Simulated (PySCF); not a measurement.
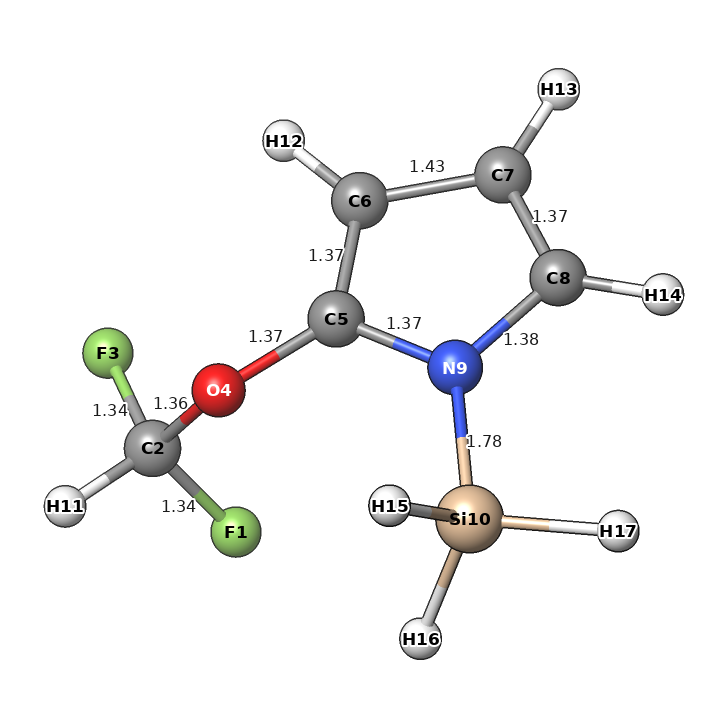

The numbers beside the sticks are distances in Å. Sticks don't show bond order. The computed structure is the end point of a PBE0-D3(BJ)/def2-SVP optimisation. No frequency run is at hand to confirm it as a minimum.

> Assign a bond order to each marked bond.

F1–C2 single; C2–F3 single; C2–O4 single; O4–C5 single; C5–C6 aromatic; C5–N9 aromatic; C6–C7 aromatic; C7–C8 aromatic; C8–N9 aromatic; N9–Si10 single.

> Write the SMILES.

FC(F)Oc1cccn1[SiH3]

The PBE0-D3(BJ)/def2-SVP geometry optimisation behind this (17 atoms in its input) took 4.3 min of wall time on one thread of Arm Neoverse N1, with a peak memory of 0.76 GiB. The host was shared with other jobs, which can slow a run.
